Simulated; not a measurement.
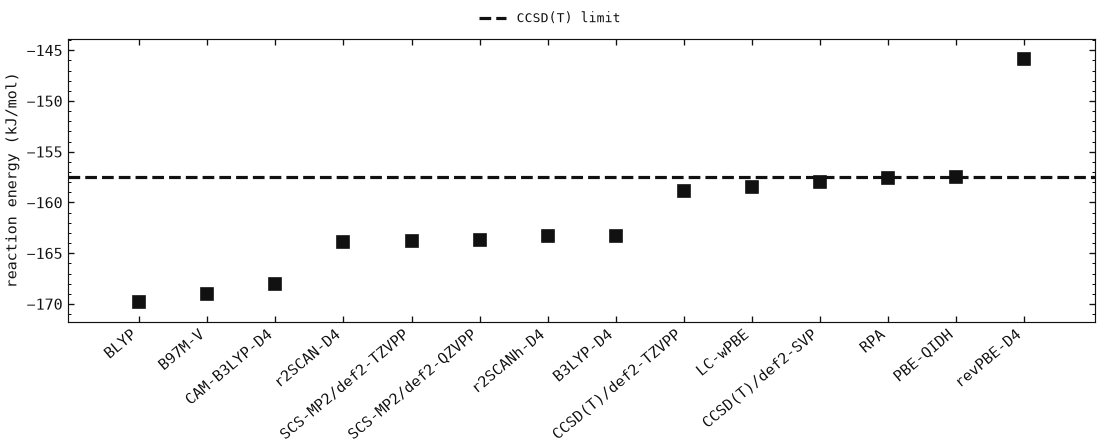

Electronic reaction energy of CH₇FOSi₂ (C[Si](O)(F)[SiH3]) + HF (F) → Si₂H₄OF₂ (O[Si](F)(F)[SiH3]) + CH₄ (C) (SMILES in brackets) at several levels (functionals in def2-TZVPP unless a basis is named), isolated molecules at PBE0-D4 triple-zeta geometries, minima by their frequencies, no zero-point or thermal terms. The line is frozen-core CCSD(T) at the basis limit (MP2 extrapolated from triple and quadruple zeta, plus CCSD(T) less MP2 in a smaller set). RPA and PBE-QIDH hold a correlation term that converges slowly with the basis, so part of the distance to the limit is basis error. No dispersion term is added to BLYP, LC-wPBE and PBE-QIDH. The distance of SCS-MP2/def2-TZVPP, SCS-MP2/def2-QZVPP, CCSD(T)/def2-TZVPP and CCSD(T)/def2-SVP to the limit includes basis error.

What do zero-point energy and temperature add?

Answer. Zero-point change 4.4 kJ/mol; at 298.15 K and 1 bar the CCSD(T) limit plus thermal terms gives an enthalpy of reaction of −154.6 and a free energy of −153.2 kJ/mol (harmonic PBE0-D4 modes, ideal gas).

Give the values.

Answer.
| level | kJ/mol | less CCSD(T) limit |
| --- | --- | --- |
| BLYP | −169.8 | −12.3 |
| B97M-V | −169.0 | −11.5 |
| CAM-B3LYP-D4 | −168.1 | −10.6 |
| r2SCAN-D4 | −163.9 | −6.5 |
| SCS-MP2/def2-TZVPP | −163.8 | −6.3 |
| SCS-MP2/def2-QZVPP | −163.7 | −6.2 |
| r2SCANh-D4 | −163.3 | −5.9 |
| B3LYP-D4 | −163.3 | −5.9 |
| CCSD(T)/def2-TZVPP | −158.8 | −1.4 |
| LC-wPBE | −158.5 | −1.0 |
| CCSD(T)/def2-SVP | −158.0 | −0.5 |
| RPA | −157.6 | −0.1 |
| PBE-QIDH | −157.5 | 0.0 |
| revPBE-D4 | −145.8 | 11.7 |
| CCSD(T) limit | −157.5 | 0.0 |
